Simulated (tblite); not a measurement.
## Geometry relaxation, with input and output: C₃H₁₁OPSi₂ (part 1 of 4)

- system: C₃H₁₁OPSi₂
- method: GFN2-xTB geometry optimisation, gas phase (tblite 0.8.0)

It belongs to a series of runs on one base structure; here: H on C replaced by CH3.

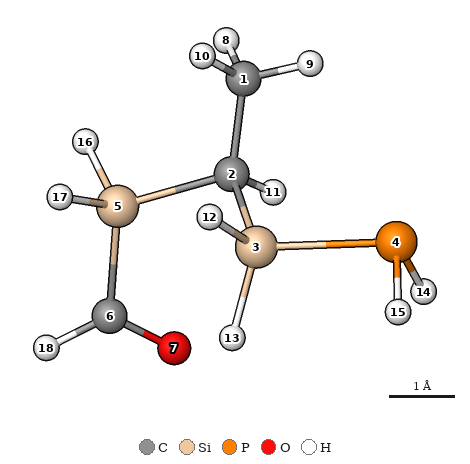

Fig. 1: The input geometry (ball-and-stick view, seen at a tilt; atoms are numbered from 1 in the order of the input).

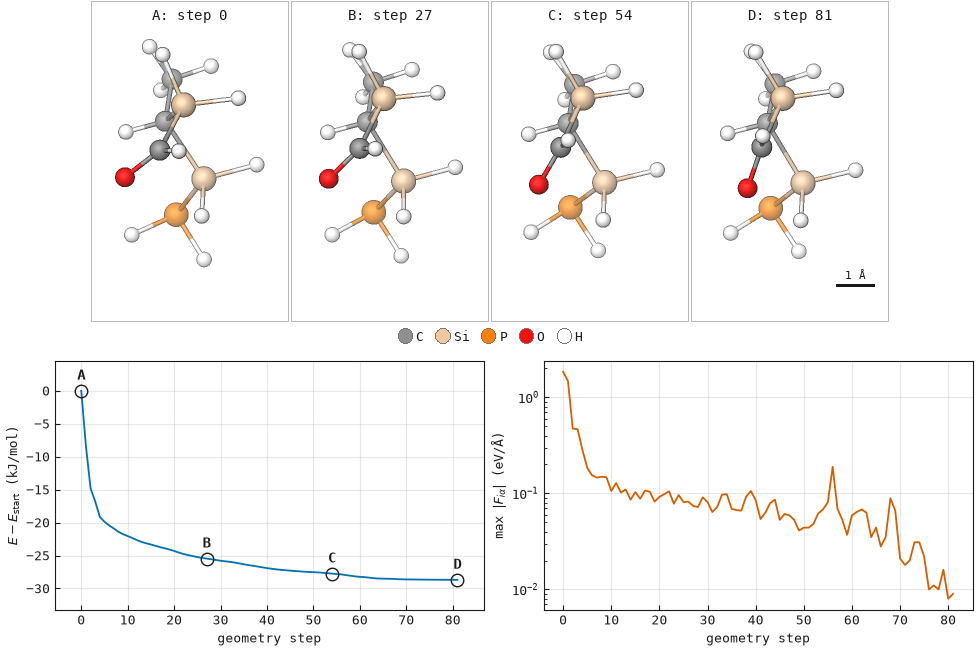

Fig. 2: Frames of the relaxation (ball-and-stick view, seen at an oblique angle) above the curves, on which the letters mark them (steps are counted from 0).

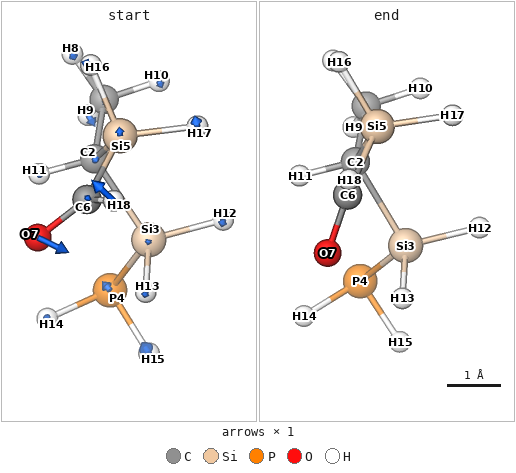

Fig. 3: Before (left) and after (right) the relaxation, at one scale (ball-and-stick view, seen at an oblique angle). The blue arrows give the displacements, at true length. Over 81 geometry steps the energy falls by 28.7 kJ/mol. The largest force component goes from 1.8 to 0.009 eV/Å. The largest move after the best rigid fit is that of O7, 0.68 Å. By element the largest moves are O 0.68 Å, H 0.61 Å, P 0.25 Å, Si 0.18 Å, C 0.15 Å. Among the contacts that change: Si5–C6 1.871 → 1.918 Å, P4–H14 1.419 → 1.384 Å, C2–Si3 1.891 → 1.919 Å, Si3–P4 2.220 → 2.246 Å. Among the angles that change: Si3–C2–Si5 102.7° → 113.6°, C2–Si5–C6 113.6° → 107.6°, P4–Si3–H13 108.3° → 113.9°. (Atoms are counted from 1 in the order of the input.)

These pictures come from the run below.

The input
```
{"job": {"kind": "relax", "xc": "GFN2-xTB", "basis": "xTB"}, "charge": 0, "multiplicity": 1}
C     -0.336800     1.681800    -1.206700
C     -0.220100     0.300300    -0.579100
Si     1.184500     0.110600     0.672500
P      3.127000     0.249900    -0.393500
Si    -1.745300    -0.243500     0.416900
C     -1.776600    -2.074200     0.800000
O     -1.091300    -2.826800     0.120000
H     -1.187100     1.724900    -1.895800
H      0.558800     1.941700    -1.774400
H     -0.504400     2.470100    -0.452500
H     -0.075100    -0.434500    -1.377900
H      1.119500     1.205200     1.671200
H      1.145600    -1.179600     1.399700
H      3.082100    -1.027800    -1.009700
H      3.937400    -0.172000     0.694100
H     -2.945800     0.108900    -0.388400
H     -1.872700     0.576900     1.652500
H     -2.408400    -2.405600     1.639600
```

The first line tells a small driver script what to run in tblite; the rest is the geometry in Å.

Command:
```bash
OMP_NUM_THREADS=1 python <driver script> task.json out
```

Output
```
step      E/eV     max force
  0    -598.78211    2.036
  1    -598.86858    1.840
  2    -598.93534    0.528
  3    -598.95609    0.522
  4    -598.98047    0.310
  5    -598.98811    0.199
  6    -598.99390    0.210
  7    -598.99865    0.180
  8    -599.00398    0.179
  9    -599.00769    0.152
 10    -599.01065    0.130
 11    -599.01366    0.154
 12    -599.01701    0.134
 13    -599.01989    0.151
 14    -599.02201    0.128
 15    -599.02390    0.122
 16    -599.02602    0.111
 17    -599.02809    0.110
 18    -599.02994    0.107
 19    -599.03183    0.103
 20    -599.03404    0.135
 21    -599.03652    0.118
 22    -599.03880    0.111
 23    -599.04058    0.084
 24    -599.04212    0.105
 25    -599.04363    0.088
 26    -599.04494    0.097
 27    -599.04607    0.086
 28    -599.04716    0.087
 29    -599.04832    0.100
 30    -599.04943    0.082
 31    -599.05034    0.069
 32    -599.05117    0.077
 33    -599.05222    0.101
 34    -599.05357    0.111
 35    -599.05500    0.089
 36    -599.05626    0.078
 37    -599.05741    0.083
 38    -599.05859    0.096
 39    -599.05984    0.109
 40    -599.06102    0.086
 41    -599.06204    0.065
 42    -599.06297    0.076
 43    -599.06374    0.086
 44    -599.06438    0.115
 45    -599.06497    0.055
 46    -599.06568    0.079
 47    -599.06609    0.090
 48    -599.06672    0.080
 49    -599.06710    0.053
 50    -599.06745    0.047
 51    -599.06781    0.047
 52    -599.06833    0.054
 53    -599.06896    0.074
 54    -599.06966    0.069
 55    -599.07042    0.093
 56    -599.07090    0.267
 57    -599.07205    0.097
 58    -599.07308    0.053
 59    -599.07412    0.054
 60    -599.07470    0.083
 61    -599.07519    0.089
 62    -599.07603    0.083
 63    -599.07686    0.074
 64    -599.07742    0.041
 65    -599.07764    0.059
 66    -599.07777    0.029
 67    -599.07795    0.044
 68    -599.07837    0.115
 69    -599.07862    0.087
 70    -599.07881    0.029
 71    -599.07888    0.018
 72    -599.07895    0.022
 73    -599.07904    0.036
 74    -599.07916    0.038
 75    -599.07924    0.029
 76    -599.07929    0.012
 77    -599.07933    0.013
 78    -599.07937    0.014
 79    -599.07941    0.022
 80    -599.07944    0.010
 81    -599.07946    0.010
```

Trajectory as extended XYZ (Å, eV, eV/Å), 45 of the 82 frames kept, from step=0 to step=81
```
18
Properties=species:S:1:pos:R:3:forces:R:3 step=0 energy=-598.78211
C    -0.3368    1.6818   -1.2067   -0.2680   0.4290   0.0880
C    -0.2201    0.3003   -0.5791   -0.2880  -0.4300   0.1660
Si    1.1845    0.1106    0.6725    0.5420  -0.0830   0.4940
P     3.1270    0.2499   -0.3935    0.7170  -0.3600  -0.1120
Si   -1.7453   -0.2435    0.4169   -0.7930   1.8410  -0.3580
C    -1.7766   -2.0742    0.8000    1.0330  -0.7170  -0.8390
O    -1.0913   -2.8268    0.1200   -0.9460   0.3150   1.0520
H    -1.1871    1.7249   -1.8958    0.1320  -0.0610   0.1030
H     0.5588    1.9417   -1.7744   -0.0070  -0.0750   0.1260
H    -0.5044    2.4701   -0.4525    0.1390  -0.4210  -0.2250
H    -0.0751   -0.4345   -1.3779    0.0470   0.0600  -0.0230
H     1.1195    1.2052    1.6712    0.0160  -0.1800  -0.1660
H     1.1456   -1.1796    1.3997   -0.1450   0.1860  -0.0550
H     3.0821   -1.0278   -1.0097    0.0120   0.4970   0.4160
H     3.9374   -0.1720    0.6941   -0.4480   0.0810  -0.5370
H    -2.9458    0.1089   -0.3884    0.1290  -0.2520   0.1600
H    -1.8727    0.5769    1.6525    0.0580  -0.3550  -0.1820
H    -2.4084   -2.4056    1.6396    0.0710  -0.4760  -0.1070
18
Properties=species:S:1:pos:R:3:forces:R:3 step=2 energy=-598.93534
C    -0.3432    1.6910   -1.2046    0.1910  -0.4380  -0.0540
C    -0.2283    0.2893   -0.5729    0.1130   0.2020   0.1240
Si    1.2030    0.1080    0.6867    0.2350  -0.0140  -0.1640
P     3.1506    0.2400   -0.3982    0.1410   0.2600  -0.1980
Si   -1.7715   -0.1870    0.4059   -0.0890   0.0450  -0.0680
C    -1.7623   -2.0710    0.7910    0.0530   0.3530  -0.0930
O    -1.1039   -2.8396    0.1370   -0.1510  -0.1470   0.2570
H    -1.1836    1.7229   -1.8929   -0.0570  -0.0140  -0.0410
H     0.5582    1.9390   -1.7695   -0.0250  -0.0530   0.1130
H    -0.5001    2.4577   -0.4579    0.0140   0.0520   0.1890
H    -0.0737   -0.4328   -1.3790   -0.0100   0.0030   0.0120
H     1.1203    1.1995    1.6660    0.0480  -0.0070  -0.0050
H     1.1403   -1.1738    1.3984   -0.1070   0.0010   0.0570
H     3.0828   -1.0117   -0.9951    0.0320   0.0340   0.2060
H     3.9226   -0.1701    0.6763   -0.0680  -0.1190  -0.1090
H    -2.9445    0.1010   -0.3848   -0.4720  -0.0100  -0.2370
H    -1.8710    0.5658    1.6480   -0.0140   0.0060   0.2200
H    -2.4044   -2.4219    1.6341    0.1650  -0.1560  -0.2080
18
Properties=species:S:1:pos:R:3:forces:R:3 step=4 energy=-598.98047
C    -0.3384    1.6762   -1.2033   -0.0420   0.1510   0.0680
C    -0.2236    0.2924   -0.5642    0.0690  -0.1040   0.0290
Si    1.2238    0.1069    0.6815    0.0490   0.0360  -0.1340
P     3.1673    0.2539   -0.4126    0.0120   0.2380  -0.1250
Si   -1.7867   -0.1639    0.3972   -0.0420  -0.1510  -0.0450
C    -1.7575   -2.0499    0.7858   -0.0100  -0.2290  -0.0490
O    -1.1143   -2.8538    0.1555   -0.0170   0.2210   0.0650
H    -1.1840    1.7205   -1.8933    0.0760  -0.0670   0.0540
H     0.5587    1.9346   -1.7621    0.0880  -0.0520   0.0140
H    -0.4966    2.4520   -0.4520    0.0400  -0.1160  -0.0020
H    -0.0742   -0.4309   -1.3762   -0.0280   0.0160   0.1250
H     1.1241    1.1967    1.6635    0.0790  -0.0100  -0.0140
H     1.1318   -1.1713    1.4012   -0.0470   0.0290   0.0100
H     3.0850   -1.0047   -0.9775    0.0240  -0.0570   0.0550
H     3.9140   -0.1772    0.6637    0.0550  -0.0770   0.0050
H    -2.9737    0.0973   -0.3981   -0.2840  -0.0090  -0.1230
H    -1.8715    0.5621    1.6602   -0.0430   0.0080   0.1240
H    -2.3928   -2.4346    1.6189    0.0220   0.1710  -0.0560
18
Properties=species:S:1:pos:R:3:forces:R:3 step=6 energy=-598.99390
C    -0.3367    1.6752   -1.2002    0.0390   0.0210   0.0320
C    -0.2201    0.2904   -0.5589   -0.0970  -0.0160   0.0280
Si    1.2343    0.1082    0.6736   -0.0050   0.0280  -0.0020
P     3.1754    0.2693   -0.4238    0.0520  -0.0210  -0.0070
Si   -1.7964   -0.1620    0.3919   -0.1290  -0.0350  -0.0140
C    -1.7593   -2.0477    0.7836   -0.0630  -0.0450  -0.0360
O    -1.1147   -2.8526    0.1617    0.1540   0.0680  -0.1160
H    -1.1806    1.7162   -1.8908    0.0580  -0.0500   0.0410
H     0.5630    1.9301   -1.7581    0.0610  -0.0360   0.0190
H    -0.4936    2.4454   -0.4483    0.0180  -0.0210   0.0500
H    -0.0756   -0.4304   -1.3697   -0.0100  -0.0530   0.0480
H     1.1300    1.1949    1.6615    0.0870  -0.0170  -0.0320
H     1.1263   -1.1682    1.4024   -0.0030   0.0730  -0.0390
H     3.0872   -1.0035   -0.9678    0.0190   0.0470   0.0060
H     3.9130   -0.1829    0.6580    0.0260   0.0330  -0.0580
H    -2.9981    0.0950   -0.4085   -0.0420  -0.0420   0.0260
H    -1.8742    0.5601    1.6698   -0.0530  -0.0720  -0.0580
H    -2.3886   -2.4310    1.6119   -0.1140   0.1370   0.1120
18
Properties=species:S:1:pos:R:3:forces:R:3 step=7 energy=-598.99865
C    -0.3350    1.6755   -1.1983    0.0690  -0.0750   0.0180
C    -0.2210    0.2892   -0.5563   -0.1270   0.0200   0.0320
Si    1.2377    0.1096    0.6702   -0.0180   0.0210   0.0240
P     3.1793    0.2750   -0.4282    0.0450  -0.1000   0.0310
Si   -1.8029   -0.1636    0.3897   -0.1250   0.0220  -0.0100
C    -1.7616   -2.0492    0.7815   -0.0600   0.0680  -0.0400
O    -1.1110   -2.8493    0.1611    0.1460   0.0050  -0.1050
H    -1.1777    1.7132   -1.8888    0.0380  -0.0260   0.0200
H     0.5663    1.9275   -1.7562    0.0390  -0.0310   0.0350
H    -0.4920    2.4424   -0.4455    0.0130   0.0260   0.0690
H    -0.0764   -0.4316   -1.3658   -0.0100  -0.0670   0.0200
H     1.1346    1.1939    1.6600    0.0850  -0.0030  -0.0270
H     1.1242   -1.1652    1.4018    0.0130   0.0720  -0.0480
H     3.0885   -1.0023   -0.9643    0.0170   0.0740  -0.0180
H     3.9136   -0.1843    0.6547    0.0210   0.0680  -0.0690
H    -3.0087    0.0932   -0.4119    0.0230  -0.0490   0.0650
H    -1.8766    0.5578    1.6720   -0.0600  -0.0960  -0.1100
H    -2.3901   -2.4254    1.6123   -0.1100   0.0720   0.1100
18
Properties=species:S:1:pos:R:3:forces:R:3 step=9 energy=-599.00769
C    -0.3288    1.6730   -1.1926    0.0320  -0.1110   0.0200
C    -0.2289    0.2866   -0.5494   -0.0500   0.0010   0.0220
Si    1.2429    0.1135    0.6639   -0.0430   0.0100   0.0120
P     3.1882    0.2818   -0.4353   -0.0400  -0.0860   0.0470
Si   -1.8214   -0.1659    0.3843   -0.0180   0.0530  -0.0290
C    -1.7678   -2.0505    0.7741   -0.0230   0.1470  -0.0170
O    -1.0987   -2.8394    0.1574   -0.0110  -0.0050   0.0500
H    -1.1697    1.7062   -1.8838    0.0150   0.0320  -0.0150
H     0.5753    1.9203   -1.7501    0.0060  -0.0350   0.0710
H    -0.4877    2.4374   -0.4370    0.0250   0.0340   0.0270
H    -0.0792   -0.4374   -1.3562   -0.0360  -0.0490   0.0130
H     1.1487    1.1924    1.6559    0.0770   0.0500   0.0030
H     1.1210   -1.1557    1.3982    0.0350   0.0180  -0.0290
H     3.0922   -0.9967   -0.9593    0.0150   0.0240  -0.0800
H     3.9172   -0.1833    0.6454    0.0530   0.0780  -0.0120
H    -3.0291    0.0870   -0.4152    0.0350  -0.0350   0.0630
H    -1.8854    0.5478    1.6707   -0.0810  -0.0790  -0.1010
H    -2.3977   -2.4107    1.6172    0.0100  -0.0460  -0.0450
18
Properties=species:S:1:pos:R:3:forces:R:3 step=11 energy=-599.01366
C    -0.3242    1.6668   -1.1869   -0.0440   0.0360   0.0180
C    -0.2370    0.2833   -0.5441    0.0640  -0.0460  -0.0110
Si    1.2425    0.1169    0.6612   -0.0250   0.0060   0.0130
P     3.1901    0.2806   -0.4365   -0.0870   0.0420  -0.0060
Si   -1.8337   -0.1644    0.3786    0.0690  -0.0110  -0.0410
C    -1.7730   -2.0443    0.7681    0.0160   0.0100   0.0260
O    -1.0922   -2.8311    0.1590   -0.0930   0.0510   0.1110
H    -1.1629    1.7041   -1.8813    0.0210   0.0490  -0.0150
H     0.5820    1.9130   -1.7412    0.0160  -0.0480   0.0690
H    -0.4829    2.4353   -0.4309    0.0330  -0.0340  -0.0360
H    -0.0839   -0.4445   -1.3485   -0.0500  -0.0210   0.0260
H     1.1635    1.1953    1.6535    0.0590   0.0670   0.0080
H     1.1218   -1.1486    1.3938    0.0310  -0.0440   0.0120
H     3.0956   -0.9923   -0.9628    0.0140  -0.0560  -0.0950
H     3.9239   -0.1770    0.6394    0.0680   0.0370   0.0430
H    -3.0394    0.0806   -0.4128   -0.0600   0.0000  -0.0200
H    -1.8972    0.5361    1.6629   -0.0900   0.0070   0.0250
H    -2.4021   -2.4035    1.6169    0.0590  -0.0460  -0.1280
18
Properties=species:S:1:pos:R:3:forces:R:3 step=13 energy=-599.01989
C    -0.3209    1.6603   -1.1801   -0.0310   0.0920  -0.0170
C    -0.2420    0.2780   -0.5388    0.0700  -0.0160  -0.0300
Si    1.2409    0.1208    0.6602    0.0220  -0.0180   0.0660
P     3.1867    0.2809   -0.4381   -0.0340   0.0500  -0.0410
Si   -1.8436   -0.1622    0.3695    0.0250  -0.0150   0.0040
C    -1.7785   -2.0334    0.7645    0.0370  -0.1100   0.0420
O    -1.0897   -2.8213    0.1669   -0.0110   0.0160   0.0140
H    -1.1541    1.7057   -1.8800    0.0110   0.0470  -0.0180
H     0.5906    1.9012   -1.7259    0.0430  -0.0350   0.0230
H    -0.4753    2.4314   -0.4257    0.0090  -0.0460  -0.0250
H    -0.0926   -0.4546   -1.3390   -0.0240  -0.0120  -0.0040
H     1.1845    1.2035    1.6511    0.0290   0.0490  -0.0120
H     1.1251   -1.1441    1.3899    0.0200  -0.0740   0.0470
H     3.1006   -0.9903   -0.9734    0.0160  -0.0330  -0.0500
H     3.9357   -0.1665    0.6347    0.0110   0.0270   0.0030
H    -3.0552    0.0733   -0.4115   -0.0760   0.0200  -0.0660
H    -1.9174    0.5236    1.6560   -0.0830   0.0770   0.1000
H    -2.4037   -2.3999    1.6079   -0.0340  -0.0170  -0.0360
18
Properties=species:S:1:pos:R:3:forces:R:3 step=15 energy=-599.02390
C    -0.3191    1.6591   -1.1772    0.0480  -0.0190  -0.0310
C    -0.2415    0.2748   -0.5366   -0.0290   0.0270   0.0090
Si    1.2418    0.1217    0.6639    0.0260  -0.0440   0.0540
P     3.1830    0.2836   -0.4420    0.0200  -0.0250  -0.0320
Si   -1.8495   -0.1609    0.3644   -0.0580   0.0210   0.0630
C    -1.7804   -2.0304    0.7650    0.0130  -0.0380   0.0090
O    -1.0874   -2.8164    0.1722    0.0780  -0.0590  -0.0590
H    -1.1480    1.7099   -1.8808    0.0050   0.0370  -0.0250
H     0.5989    1.8914   -1.7143    0.0450   0.0040  -0.0200
H    -0.4700    2.4270   -0.4227   -0.0140   0.0110   0.0260
H    -0.0996   -0.4621   -1.3335    0.0140   0.0010  -0.0250
H     1.2001    1.2121    1.6487    0.0070   0.0220  -0.0210
H     1.1285   -1.1458    1.3906    0.0170  -0.0500   0.0510
H     3.1050   -0.9903   -0.9829    0.0150   0.0370  -0.0010
H     3.9434   -0.1576    0.6308   -0.0410   0.0390  -0.0620
H    -3.0701    0.0697   -0.4148    0.0240   0.0070  -0.0240
H    -1.9362    0.5201    1.6575   -0.0670   0.0570   0.0270
H    -2.4074   -2.3997    1.6002   -0.1030  -0.0290   0.0590
18
Properties=species:S:1:pos:R:3:forces:R:3 step=17 energy=-599.02809
C    -0.3146    1.6582   -1.1763    0.0690  -0.0810   0.0070
C    -0.2427    0.2725   -0.5337   -0.0900   0.0140   0.0600
Si    1.2441    0.1190    0.6716   -0.0120  -0.0440  -0.0290
P     3.1795    0.2854   -0.4488    0.0020  -0.0230  -0.0230
Si   -1.8587   -0.1589    0.3644   -0.0540   0.0060   0.0720
C    -1.7807   -2.0328    0.7660   -0.0300   0.0390  -0.0170
O    -1.0807   -2.8140    0.1747    0.0410  -0.0420  -0.0020
H    -1.1408    1.7177   -1.8836    0.0430   0.0100  -0.0110
H     0.6111    1.8818   -1.7043    0.0150   0.0330  -0.0360
H    -0.4655    2.4226   -0.4187   -0.0060   0.0330   0.0180
H    -0.1058   -0.4691   -1.3293    0.0280   0.0410   0.0110
H     1.2166    1.2229    1.6445   -0.0090  -0.0230  -0.0300
H     1.1337   -1.1523    1.3959    0.0160   0.0000   0.0440
H     3.1108   -0.9883   -0.9936    0.0130   0.0480   0.0270
H     3.9485   -0.1454    0.6226   -0.0440   0.0240  -0.0760
H    -3.0831    0.0670   -0.4204    0.1070  -0.0090   0.0220
H    -1.9615    0.5220    1.6617   -0.0460   0.0200  -0.0520
H    -2.4188   -2.4019    1.5957   -0.0440  -0.0470   0.0120
18
Properties=species:S:1:pos:R:3:forces:R:3 step=18 energy=-599.02994
C    -0.3112    1.6568   -1.1757    0.0420  -0.0510   0.0310
C    -0.2454    0.2714   -0.5312   -0.0670  -0.0030   0.0630
Si    1.2446    0.1165    0.6747   -0.0290  -0.0320  -0.0600
P     3.1777    0.2857   -0.4525   -0.0300   0.0170  -0.0270
Si   -1.8640   -0.1580    0.3664   -0.0150  -0.0200   0.0500
C    -1.7811   -2.0343    0.7661   -0.0410   0.0340  -0.0140
O    -1.0769   -2.8135    0.1759   -0.0070  -0.0010   0.0470
H    -1.1363    1.7216   -1.8851    0.0670  -0.0080   0.0040
H     0.6173    1.8782   -1.7008   -0.0040   0.0290  -0.0240
H    -0.4637    2.4211   -0.4168    0.0100   0.0200  -0.0070
H    -0.1079   -0.4711   -1.3272    0.0190   0.0540   0.0380
H     1.2237    1.2274    1.6418   -0.0150  -0.0480  -0.0360
H     1.1366   -1.1556    1.3997    0.0140   0.0220   0.0380
H     3.1138   -0.9864   -0.9981    0.0110   0.0220   0.0260
H     3.9498   -0.1391    0.6171   -0.0270   0.0080  -0.0570
H    -3.0860    0.0656   -0.4225    0.1040  -0.0110   0.0220
H    -1.9744    0.5239    1.6625   -0.0380   0.0160  -0.0530
H    -2.4254   -2.4040    1.5940    0.0060  -0.0470  -0.0400
```

The GFN2-xTB geometry optimisation behind this (18 atoms in its input) took 0.71 s on one thread of Arm Neoverse V1, with a peak memory of 0.18 GiB. The host was shared, so the time is rough.
